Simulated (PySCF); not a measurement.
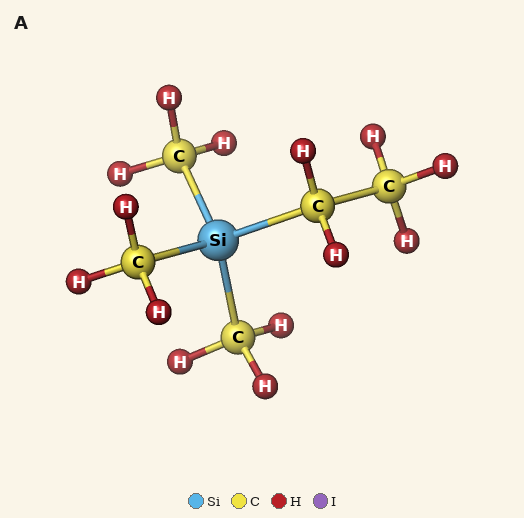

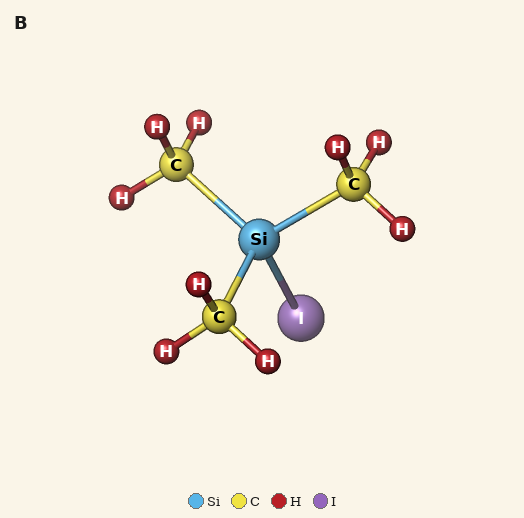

Two related species, optimised with PBE0-D3(BJ)/def2-SVP; properties computed with PySCF 2.14.0. Both: charge 0, singlet.

What are A and B?

Answer. A is SiEtMe3 (CC[Si](C)(C)C), B is SiIMe3 (C[Si](C)(C)I).

Compare them. With CAM-B3LYP/def2-SVPD: dipole moment (D), HOMO–LUMO gap (eV), HOMO energy (Kohn–Sham orbital) (eV), lowest vertical singlet excitation (eV), mean static polarisability (bohr³). With PBE0-D3(BJ)/def2-SVP: mean Si–C length (Å).

| quantity | A | B |
| --- | --- | --- |
| dipole moment (D) | 0.08 | 2.66 |
| HOMO–LUMO gap (eV) | 10.35 | 9.28 |
| HOMO energy (Kohn–Sham orbital) (eV) | −9.21 | −8.48 |
| lowest vertical singlet excitation (eV) | 7.57 | 5.95 |
| mean static polarisability (bohr³) | 88.1 | 98.9 |
| mean Si–C length (Å) | 1.887 | 1.872 |

Each is one conformer, and no frequency run is at hand to confirm it as a minimum.

Time and hardware: 4 timed runs behind this (inputs of 14 to 20 atoms) needed 2.7 to 3.6 min of wall time each, on one thread of Intel Xeon at 2.5 GHz. The hosts were shared with other jobs, which can slow a run.
